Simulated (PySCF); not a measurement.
# C2H11BN2: core binding energies at several levels of theory

How much do the core binding energies of C2H11BN2 (`NCC[BH2-][NH3+]`) depend on the level of theory, and what does each level cost?

Computed with PySCF 2.14.0, with density-fitted response routines of our own, on a single molecule in the gas phase. Atoms are numbered from 0 throughout.

## (1) The molecule as given

16 atoms, charge 0, multiplicity 1; geometry from: GFN2-xTB. The atoms were then displaced at random by about 0.01 Å, so the start is not that level's minimum.

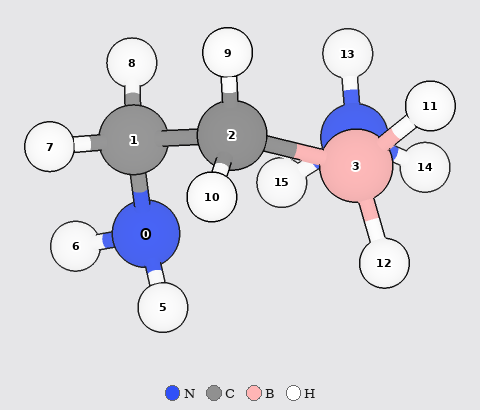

As it starts; nitrogen blue, carbon grey, boron pink, hydrogen white, atoms numbered.

## (2) Optimising the geometry at PBE0-D3(BJ)/def2-SVP

What the job is given:

```
{"job": {"xc": "PBE0", "basis": "def2-SVP", "d3": "d3bj", "grid": 1, "shake": 0.01, "kind": "geom"}, "charge": 0, "multiplicity": 1}
N      1.368130     0.809550    -0.450020
C      1.180680    -0.620770    -0.280270
C      0.092330    -0.940060     0.759260
B     -1.190690     0.027910     0.752180
N     -1.317170     0.652050    -0.752500
H      1.466440     1.264190     0.457770
H      2.184160     1.037140    -1.007190
H      2.153360    -1.091260    -0.003520
H      0.899820    -1.016600    -1.237660
H     -0.153090    -1.991200     0.640130
H      0.566620    -0.880730     1.764520
H     -2.225600    -0.581690     0.960990
H     -1.140380     0.975370     1.477620
H     -1.556370    -0.056330    -1.412160
H     -2.001130     1.393610    -0.784110
H     -0.346170     1.016470    -0.874320
```

Command:

```console
OMP_NUM_THREADS=1 python probes_run.py task.json out
```

This one command runs all jobs of the session in turn.

Output:

```text
step   0  E = -216.78492555  max force = 0.024783
step   1  E = -216.78922465  max force = 0.005026
step   2  E = -216.78935877  max force = 0.002453
step   3  E = -216.78938816  max force = 0.002042
step   4  E = -216.78939760  max force = 0.001263
step   5  E = -216.78944467  max force = 0.000378
step   6  E = -216.78945675  max force = 0.000220
optimisation converged
```

It took 41 s on 1 thread of Arm Neoverse V1, shared host; peak memory 0.51 GiB.

The steps of the relaxation:

```csv
step,energy from step 0 (eV),largest force component (eV/Å)
0,0.0000,1.2744
1,-0.1170,0.2584
2,-0.1206,0.1261
3,-0.1214,0.1050
4,-0.1217,0.0649
5,-0.1230,0.0194
6,-0.1233,0.0113
```

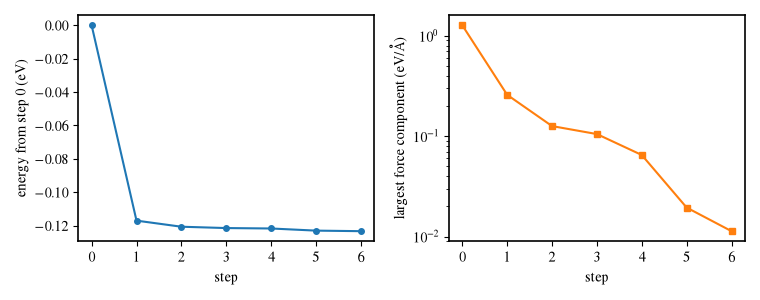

Energy and force, step by step.

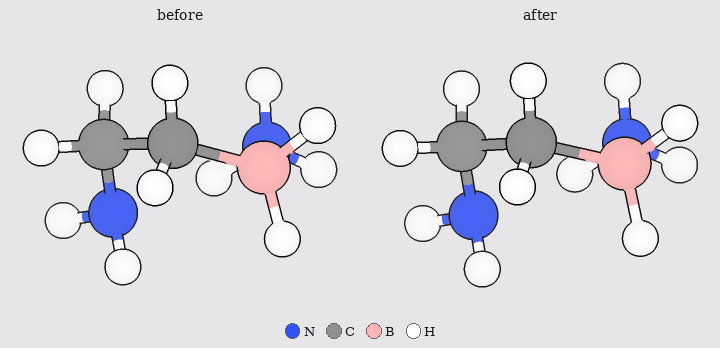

Before and after, at one scale.

Close pairs (by a distance rule), those that changed most:

```csv
bond,before (Å),after (Å),change (Å)
B3–H12,1.194,1.233,+0.039
C1–H8,1.073,1.107,+0.033
C2–B3,1.607,1.639,+0.032
N4–H13,0.997,1.019,+0.022
C2–H9,1.086,1.104,+0.018
N0–C1,1.453,1.468,+0.015
B3–H11,1.219,1.228,+0.009
C1–C2,1.539,1.530,-0.009
```

The final coordinates are the input of the step that follows.

```csv
at the end point,value
point group (found at 0.08 Å tolerance),C1
"rotational constants (GHz, main isotopes)","6.241, 3.858, 2.874"
dipole moment (D),4.55
```

## (3) Core holes by ΔSCF: SCAN, X2C

What the job is given:

```
{"job": {"kind": "xps"}, "charge": 0, "multiplicity": 1}
N      1.324336     0.917905    -0.459798
C      1.169194    -0.532201    -0.294572
C      0.062958    -0.872274     0.705632
B     -1.269054     0.080855     0.652576
N     -1.383086     0.702841    -0.845410
H      1.436663     1.359337     0.452591
H      2.155578     1.142363    -1.002936
H      2.121572    -1.026940    -0.016891
H      0.909563    -0.939764    -1.290237
H     -0.186892    -1.938775     0.568959
H      0.476730    -0.805127     1.727933
H     -2.318401    -0.512447     0.889174
H     -1.159844     1.081991     1.364279
H     -1.601189     0.010548    -1.561174
H     -2.083289     1.440219    -0.893040
H     -0.424163     1.094587    -1.011643
```

With the program's defaults for keys left out, this is: delta-SCF UKS SCAN, pcX-2 on the ionised atom, pcseg-1 elsewhere, spin-free X2C.

Output:

```text
ground state, core basis on atom 0 (N), 156 functions
  cycle   1  E = -217.06398928  |g| = 5.97e-01
  cycle   2  E = -216.97941931  |g| = 8.41e-01
  cycle   3  E = -217.16449123  |g| = 8.56e-02
  cycle   4  E = -217.16606898  |g| = 3.50e-02
  cycle   5  E = -217.16633314  |g| = 1.24e-02
  cycle   6  E = -217.16636661  |g| = 2.69e-03
  cycle   7  E = -217.16636913  |g| = 1.13e-03
  cycle   8  E = -217.16636828  |g| = 2.66e-04
  E(ground) = -217.17731316 Eh
hole in N 1s of atom 0
  cycle   1  E = -201.58338487  |g| = 1.86e+00
  cycle   2  E = -199.19051709  |g| = 2.57e+00
  cycle   3  E = -202.06485120  |g| = 6.00e-01
  cycle   4  E = -202.24120405  |g| = 2.51e-01
  cycle   5  E = -202.27218454  |g| = 1.04e-01
  cycle   6  E = -202.27732679  |g| = 1.90e-02
  cycle   7  E = -202.27749607  |g| = 6.73e-03
  cycle   8  E = -202.27752094  |g| = 1.95e-03
  cycle   9  E = -202.27752345  |g| = 9.95e-04
  cycle  10  E = -202.27752332  |g| = 4.69e-04
  E(ion) = -202.28771919 Eh   <S^2> = 0.7654   hole on atom = 1.000   binding energy = 405.166 eV
ground state, core basis on atom 1 (C), 156 functions
  cycle   1  E = -217.15582782  |g| = 5.78e-02
  cycle   2  E = -217.15577099  |g| = 2.34e-02
  cycle   3  E = -217.15574949  |g| = 2.53e-02
  cycle   4  E = -217.15588962  |g| = 1.72e-03
  cycle   5  E = -217.15589052  |g| = 3.73e-04
  E(ground) = -217.16788535 Eh
hole in C 1s of atom 1
  cycle   1  E = -205.89440344  |g| = 1.51e+00
  cycle   2  E = -204.33167901  |g| = 2.23e+00
  cycle   3  E = -206.34781700  |g| = 4.61e-01
  cycle   4  E = -206.42910235  |g| = 2.40e-01
  cycle   5  E = -206.45251300  |g| = 8.99e-02
  cycle   6  E = -206.45570548  |g| = 2.05e-02
  cycle   7  E = -206.45593866  |g| = 8.28e-03
  cycle   8  E = -206.45599316  |g| = 3.53e-03
  cycle   9  E = -206.45600513  |g| = 2.28e-03
  cycle  10  E = -206.45600860  |g| = 9.59e-04
  cycle  11  E = -206.45600951  |g| = 2.13e-04
  E(ion) = -206.46685827 Eh   <S^2> = 0.7720   hole on atom = 1.000   binding energy = 291.190 eV
ground state, core basis on atom 2 (C), 156 functions
  cycle   1  E = -217.15418666  |g| = 5.87e-02
  cycle   2  E = -217.15412827  |g| = 2.48e-02
  cycle   3  E = -217.15415948  |g| = 2.19e-02
  cycle   4  E = -217.15427417  |g| = 1.70e-03
  cycle   5  E = -217.15427532  |g| = 3.27e-04
  E(ground) = -217.16641406 Eh
hole in C 1s of atom 2
  cycle   1  E = -205.96422479  |g| = 1.51e+00
  cycle   2  E = -205.32088015  |g| = 1.81e+00
  cycle   3  E = -206.49023064  |g| = 3.20e-01
  cycle   4  E = -206.52847772  |g| = 8.45e-02
  cycle   5  E = -206.53057580  |g| = 4.37e-02
  cycle   6  E = -206.53136536  |g| = 9.44e-03
  cycle   7  E = -206.53140824  |g| = 4.65e-03
  cycle   8  E = -206.53141911  |g| = 1.92e-03
  cycle   9  E = -206.53142216  |g| = 9.85e-04
  cycle  10  E = -206.53142290  |g| = 3.48e-04
  E(ion) = -206.54261658 Eh   <S^2> = 0.7694   hole on atom = 1.000   binding energy = 289.088 eV
ground state, core basis on atom 3 (B), 156 functions
  cycle   1  E = -217.14723539  |g| = 4.86e-02
  cycle   2  E = -217.14717431  |g| = 2.63e-02
  cycle   3  E = -217.14729576  |g| = 1.59e-02
  cycle   4  E = -217.14736669  |g| = 1.79e-03
  cycle   5  E = -217.14736821  |g| = 3.48e-04
  E(ground) = -217.16113667 Eh
hole in B 1s of atom 3
  cycle   1  E = -209.61838981  |g| = 1.18e+00
  cycle   2  E = -209.08618155  |g| = 1.45e+00
  cycle   3  E = -210.00146452  |g| = 2.53e-01
  cycle   4  E = -210.02917752  |g| = 1.12e-01
  cycle   5  E = -210.03431329  |g| = 3.05e-02
  cycle   6  E = -210.03470185  |g| = 7.88e-03
  cycle   7  E = -210.03472943  |g| = 5.44e-03
  cycle   8  E = -210.03474508  |g| = 2.01e-03
  cycle   9  E = -210.03474928  |g| = 9.55e-04
  cycle  10  E = -210.03474917  |g| = 4.89e-04
  E(ion) = -210.04969578 Eh   <S^2> = 0.7715   hole on atom = 1.000   binding energy = 193.512 eV
ground state, core basis on atom 4 (N), 156 functions
  cycle   1  E = -217.16711834  |g| = 7.20e-02
  cycle   2  E = -217.16711572  |g| = 9.94e-03
  cycle   3  E = -217.16709730  |g| = 1.34e-02
  cycle   4  E = -217.16713861  |g| = 1.24e-03
  cycle   5  E = -217.16713809  |g| = 1.40e-04
  E(ground) = -217.17704231 Eh
hole in N 1s of atom 4
  cycle   1  E = -201.53707652  |g| = 1.85e+00
  cycle   2  E = -200.72271113  |g| = 2.14e+00
  cycle   3  E = -202.12935244  |g| = 4.74e-01
  cycle   4  E = -202.17540136  |g| = 3.10e-01
  cycle   5  E = -202.21978604  |g| = 5.92e-02
  cycle   6  E = -202.22121895  |g| = 1.37e-02
  cycle   7  E = -202.22131039  |g| = 4.70e-03
  cycle   8  E = -202.22132223  |g| = 1.83e-03
  cycle   9  E = -202.22132416  |g| = 7.66e-04
  cycle  10  E = -202.22132516  |g| = 2.65e-04
  E(ion) = -202.23154732 Eh   <S^2> = 0.7653   hole on atom = 1.000   binding energy = 406.688 eV
```

It took 50 s on 1 thread of Arm Neoverse V1, shared host; peak memory 0.6 GiB.

Binding energies by hole, beside the orbital energy of the ground state; the difference holds orbital relaxation and, for a density functional, its self-interaction error:

```csv
hole,stands for,environment,ΔSCF (eV),−ε (eV),⟨S²⟩
N1s on N0,N0,amine nitrogen,405.17,385.9,0.765
C1s on C1,C1,sp3 CH2 bonded to N,291.19,274.1,0.772
C1s on C2,C2,sp3 CH2 bonded to B,289.09,272.1,0.769
B1s on B3,B3,"boron bonded to C, N, 2 H",193.51,177.9,0.771
N1s on N4,N4,donor nitrogen of a Lewis adduct,406.69,387.2,0.765
```

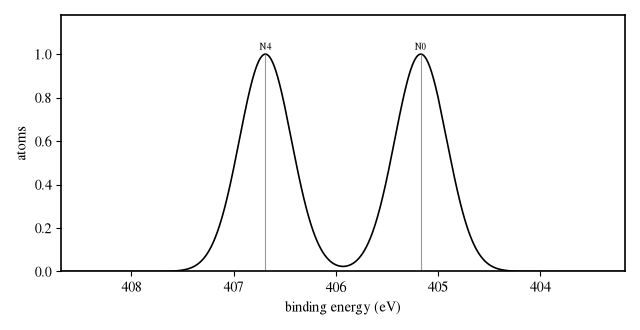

The N1s photoelectron lines, weighted by the number of atoms. Lines are broadened to a width of 0.60 eV (Gaussian).

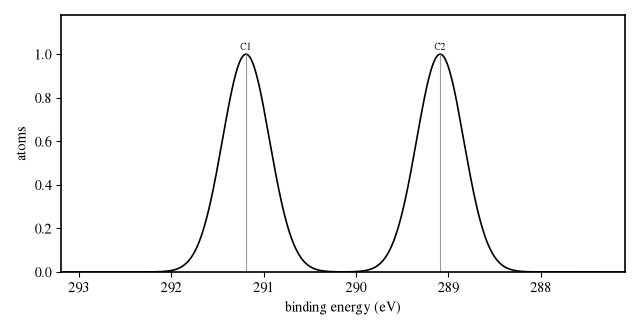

The C1s photoelectron lines, weighted by the number of atoms. Lines are broadened to a width of 0.60 eV (Gaussian).

## (4) Core holes by ΔSCF: B3LYP, X2C

The job, as its differences from that of step 3:

```diff
@@ -1,2 +1,2 @@
-{"job": {"kind": "xps"}, "charge": 0, "multiplicity": 1}
+{"job": {"kind": "xps", "xc": "B3LYP"}, "charge": 0, "multiplicity": 1}
 N      1.324336     0.917905    -0.459798
```

Method: delta-SCF UKS B3LYP, pcX-2 on the ionised atom, pcseg-1 elsewhere, spin-free X2C.

Output:

```text
ground state, core basis on atom 0 (N), 156 functions
  cycle   1  E = -217.21144145  |g| = 5.28e-01
  cycle   2  E = -217.17604415  |g| = 6.73e-01
  cycle   3  E = -217.29089399  |g| = 7.06e-02
  cycle   4  E = -217.29195455  |g| = 2.74e-02
  cycle   5  E = -217.29212426  |g| = 8.19e-03
  cycle   6  E = -217.29213846  |g| = 2.16e-03
  cycle   7  E = -217.29213801  |g| = 4.17e-04
  E(ground) = -217.29236744 Eh
hole in N 1s of atom 0
  cycle   1  E = -201.71815144  |g| = 1.87e+00
  cycle   2  E = -201.10800421  |g| = 2.07e+00
  cycle   3  E = -202.36470232  |g| = 3.25e-01
  cycle   4  E = -202.39876161  |g| = 9.83e-02
  cycle   5  E = -202.40305283  |g| = 3.47e-02
  cycle   6  E = -202.40360859  |g| = 4.28e-03
  cycle   7  E = -202.40361793  |g| = 2.09e-03
  cycle   8  E = -202.40362016  |g| = 9.64e-04
  cycle   9  E = -202.40362101  |g| = 3.03e-04
  E(ion) = -202.40385456 Eh   <S^2> = 0.7589   hole on atom = 1.000   binding energy = 405.137 eV
ground state, core basis on atom 1 (C), 156 functions
  cycle   1  E = -217.28170746  |g| = 4.36e-02
  cycle   2  E = -217.28167126  |g| = 2.16e-02
  cycle   3  E = -217.28172580  |g| = 1.52e-02
  cycle   4  E = -217.28177859  |g| = 6.76e-04
  cycle   5  E = -217.28177818  |g| = 2.20e-04
  E(ground) = -217.28213112 Eh
hole in C 1s of atom 1
  cycle   1  E = -206.02349507  |g| = 1.52e+00
  cycle   2  E = -205.36793647  |g| = 1.85e+00
  cycle   3  E = -206.54456577  |g| = 2.87e-01
  cycle   4  E = -206.57504733  |g| = 8.68e-02
  cycle   5  E = -206.57769317  |g| = 3.59e-02
  cycle   6  E = -206.57824909  |g| = 4.49e-03
  cycle   7  E = -206.57826212  |g| = 1.84e-03
  cycle   8  E = -206.57826483  |g| = 1.06e-03
  cycle   9  E = -206.57826535  |g| = 3.77e-04
  E(ion) = -206.57855584 Eh   <S^2> = 0.7609   hole on atom = 1.000   binding energy = 291.259 eV
ground state, core basis on atom 2 (C), 156 functions
  cycle   1  E = -217.28058039  |g| = 4.19e-02
  cycle   2  E = -217.28057027  |g| = 1.37e-02
  cycle   3  E = -217.28057404  |g| = 1.30e-02
  cycle   4  E = -217.28061289  |g| = 7.24e-04
  cycle   5  E = -217.28061356  |g| = 2.25e-04
  E(ground) = -217.28067191 Eh
hole in C 1s of atom 2
  cycle   1  E = -206.09484463  |g| = 1.52e+00
  cycle   2  E = -205.58439523  |g| = 1.74e+00
  cycle   3  E = -206.62685422  |g| = 2.62e-01
  cycle   4  E = -206.65325845  |g| = 6.09e-02
  cycle   5  E = -206.65454756  |g| = 2.71e-02
  cycle   6  E = -206.65486212  |g| = 4.06e-03
  cycle   7  E = -206.65487186  |g| = 1.90e-03
  cycle   8  E = -206.65487378  |g| = 9.43e-04
  cycle   9  E = -206.65487486  |g| = 2.94e-04
  E(ion) = -206.65495772 Eh   <S^2> = 0.7599   hole on atom = 1.000   binding energy = 289.140 eV
ground state, core basis on atom 3 (B), 156 functions
  cycle   1  E = -217.27682318  |g| = 3.27e-02
  cycle   2  E = -217.27683458  |g| = 9.52e-03
  cycle   3  E = -217.27683970  |g| = 8.09e-03
  cycle   4  E = -217.27685643  |g| = 9.76e-04
  cycle   5  E = -217.27685635  |g| = 2.25e-04
  E(ground) = -217.27640806 Eh
hole in B 1s of atom 3
  cycle   1  E = -209.73136040  |g| = 1.18e+00
  cycle   2  E = -209.40467646  |g| = 1.31e+00
  cycle   3  E = -210.12911786  |g| = 2.28e-01
  cycle   4  E = -210.15067471  |g| = 1.03e-01
  cycle   5  E = -210.15493183  |g| = 2.02e-02
  cycle   6  E = -210.15512124  |g| = 4.62e-03
  cycle   7  E = -210.15513100  |g| = 2.14e-03
  cycle   8  E = -210.15513456  |g| = 7.47e-04
  cycle   9  E = -210.15513547  |g| = 3.11e-04
  E(ion) = -210.15474924 Eh   <S^2> = 0.7593   hole on atom = 1.000   binding energy = 193.790 eV
ground state, core basis on atom 4 (N), 156 functions
  cycle   1  E = -217.29202706  |g| = 5.41e-02
  cycle   2  E = -217.29197189  |g| = 2.54e-02
  cycle   3  E = -217.29201651  |g| = 2.12e-02
  cycle   4  E = -217.29210603  |g| = 1.59e-03
  cycle   5  E = -217.29210673  |g| = 2.20e-04
  E(ground) = -217.29181412 Eh
hole in N 1s of atom 4
  cycle   1  E = -201.67109588  |g| = 1.86e+00
  cycle   2  E = -201.10197994  |g| = 2.03e+00
  cycle   3  E = -202.29631072  |g| = 3.70e-01
  cycle   4  E = -202.32591274  |g| = 2.27e-01
  cycle   5  E = -202.34810782  |g| = 3.80e-02
  cycle   6  E = -202.34868158  |g| = 6.37e-03
  cycle   7  E = -202.34870194  |g| = 2.23e-03
  cycle   8  E = -202.34870454  |g| = 8.74e-04
  cycle   9  E = -202.34870524  |g| = 3.60e-04
  E(ion) = -202.34853320 Eh   <S^2> = 0.7587   hole on atom = 1.000   binding energy = 406.627 eV
```

Run time: 45 s. Hardware: 1 thread of Arm Neoverse V1, shared host; peak memory 0.64 GiB.

Binding energies by hole, beside the orbital energy of the ground state; the difference holds orbital relaxation and, for a density functional, its self-interaction error:

```csv
hole,stands for,environment,ΔSCF (eV),−ε (eV),⟨S²⟩
N1s on N0,N0,amine nitrogen,405.14,389.7,0.759
C1s on C1,C1,sp3 CH2 bonded to N,291.26,277.4,0.761
C1s on C2,C2,sp3 CH2 bonded to B,289.14,275.5,0.760
B1s on B3,B3,"boron bonded to C, N, 2 H",193.79,181.6,0.759
N1s on N4,N4,donor nitrogen of a Lewis adduct,406.63,390.9,0.759
```

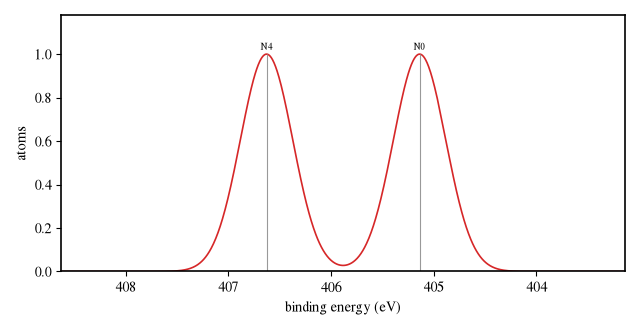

The N1s photoelectron lines, weighted by the number of atoms. Lines are broadened to a width of 0.60 eV (Gaussian).

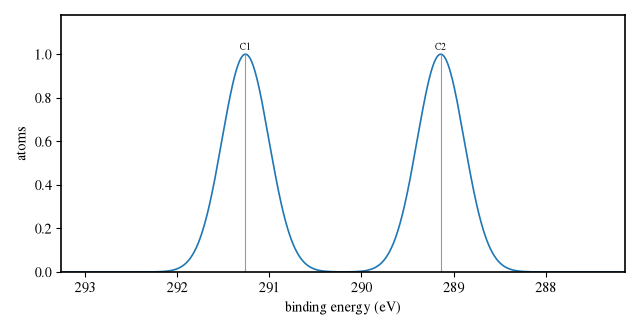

The C1s photoelectron lines, weighted by the number of atoms. Lines are broadened to a width of 0.60 eV (Gaussian).

(Continued in part 2 of 4.)
